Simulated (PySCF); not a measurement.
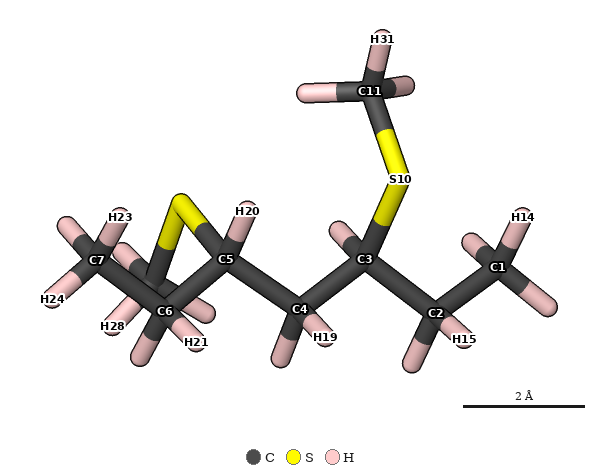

Fig. 1: The structure (stick view, seen at a tilt; atoms are numbered from 1 in the order of the input). Bond lengths as drawn: C–C 1.53 Å, C–H 1.09 to 1.10 Å and C–S 1.81 to 1.83 Å.

Run report: C9H20S2, single-point calculation

C9H20S2, computed with OLYP/6-31G* single-point energy, gas phase (PySCF 2.14.0).

The geometry comes from this level: GFN1-xTB.

### Input
```
{"job": {"xc": "OLYP", "basis": "6-31G*", "kind": "sp"}, "charge": 0, "multiplicity": 1}
C      3.543011    -1.099355     0.972201
C      2.117080    -0.986432     1.507060
C      1.214112    -0.177733     0.569486
C     -0.234119    -0.201115     1.073178
C     -1.196423     0.561246     0.155890
C     -2.613110     0.574594     0.741030
C     -3.548816     1.478310    -0.059332
S     -1.155027    -0.010408    -1.572361
C     -1.618746    -1.759206    -1.433281
S      1.813372     1.547229     0.448006
C      2.110231     1.655479    -1.338105
H      4.159639    -1.673437     1.663911
H      3.550413    -1.597362     0.001380
H      3.978223    -0.105730     0.857024
H      2.133299    -0.512049     2.493496
H      1.693643    -1.990068     1.625845
H      1.246068    -0.619920    -0.432470
H     -0.560946    -1.241771     1.173185
H     -0.274410     0.253652     2.068757
H     -0.837912     1.595434     0.074863
H     -2.560587     0.931885     1.775363
H     -3.015245    -0.443461     0.765385
H     -3.207408     2.513617    -0.017546
H     -4.559880     1.427392     0.344781
H     -3.570631     1.163780    -1.103880
H     -0.873561    -2.335904    -0.887684
H     -1.671780    -2.128012    -2.455272
H     -2.591902    -1.884171    -0.961574
H      1.218319     1.380875    -1.899987
H      2.939935     1.018445    -1.641212
H      2.361133     2.693684    -1.544523
```

The first line tells a small driver script what to run in PySCF; the rest is the geometry in Å.

Machine: 1 CPU thread, shared host.

Run as:
```bash
OMP_NUM_THREADS=1 python <driver script> task.json out
```

### The program's output
```
coarse grid: 25424 points
cycle   1  E = -1151.1714588125  dE =  5.285e-01  |g| = 7.271e-01  |ddm| = 4.987e+00
cycle   2  E = -1151.0244072157  dE =  1.471e-01  |g| = 1.036e+00  |ddm| = 2.160e+00
cycle   3  E = -1151.3250457486  dE = -3.006e-01  |g| = 9.600e-02  |ddm| = 1.274e+00
cycle   4  E = -1151.3274222280  dE = -2.376e-03  |g| = 4.086e-02  |ddm| = 2.125e-01
cycle   5  E = -1151.3278615919  dE = -4.394e-04  |g| = 1.079e-02  |ddm| = 5.816e-02
cycle   6  E = -1151.3278867393  dE = -2.515e-05  |g| = 4.653e-03  |ddm| = 1.880e-02
cycle   7  E = -1151.3278927748  dE = -6.036e-06  |g| = 8.430e-04  |ddm| = 7.196e-03
final grid: 231808 points
cycle   8  E = -1151.1693235655  dE = -9.248e-05  |g| = 2.220e-02  |ddm| = 7.381e-02
cycle   9  E = -1151.1690883503  dE =  2.352e-04  |g| = 3.643e-02  |ddm| = 6.546e-02
cycle  10  E = -1151.1694560049  dE = -3.677e-04  |g| = 2.898e-03  |ddm| = 4.527e-02
cycle  11  E = -1151.1694583797  dE = -2.375e-06  |g| = 6.497e-04  |ddm| = 4.866e-03
cycle  12  E = -1151.1694584849  dE = -1.052e-07  |g| = 1.671e-04  |ddm| = 8.979e-04
cycle  13  E = -1151.1694584918  dE = -6.879e-09  |g| = 5.861e-05  |ddm| = 2.819e-04
cycle  14  E = -1151.1694584928  dE = -9.413e-10  |g| = 1.274e-05  |ddm| = 8.701e-05
```

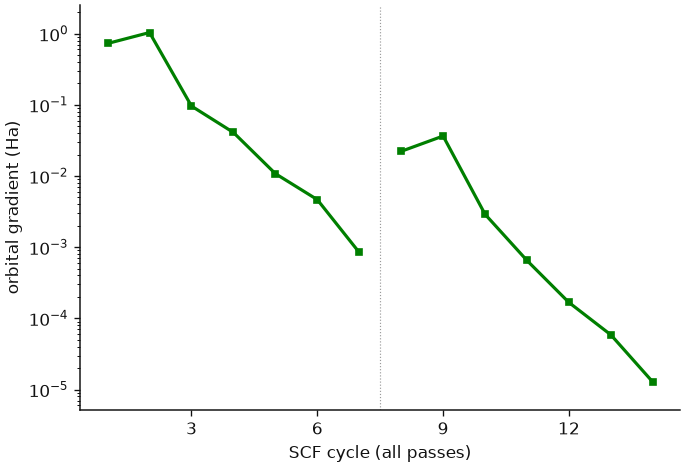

Fig. 2: Convergence of the self-consistent field: orbital gradient against the SCF cycle. The dotted line marks the change from a coarse to the final integration grid. The first 7 cycles use a coarse grid, the final grid takes over at cycle 8, and the field converges after 14 cycles in all.

```
converged SCF energy = -1151.1694584928
```

### Summary

```tsv
quantity	value
outcome	converged
total energy	−1151.169458 hartree
HOMO	−4.58 eV
LUMO	0.43 eV
dipole moment	2.04 D
wall time	63 s
peak memory	0.81 GiB
```

Hardware: one thread of Arm Neoverse V1. The machine was shared with other jobs.
